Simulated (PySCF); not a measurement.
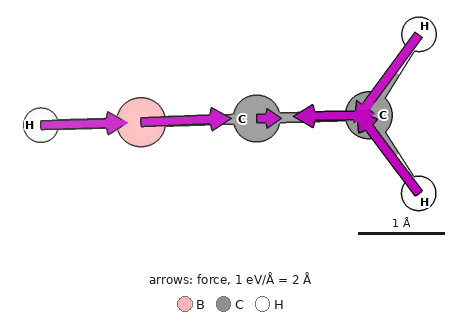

Starting geometry of C₂H₃B with the computed forces as purple arrows. A ball-and-stick model, seen at a tilt.

The calculation used RKS PBE0-D4/def2-TZVP, density fitting in PySCF. 

> Is this structure relaxed? If not, where do the atoms go?

It isn't relaxed: the largest force vector, on an H atom, is 0.64 eV/Å. The atoms end up moving mostly along the starting forces (cosine between the two patterns 0.90). The energy falls by 0.93 kcal/mol in 3 geometry steps. The atom that moves furthest after the best rigid fit is an H atom (0.044 Å). By element the largest moves are H 0.044 Å, B 0.024 Å, C 0.014 Å. Among the contacts that change: B–H 1.192 → 1.172 Å, C–H 1.110 → 1.091 Å, B–C 1.376 → 1.357 Å, C–C 1.334 → 1.315 Å. The run took 16 s on 2 threads of AMD EPYC 7B13 (shared host).
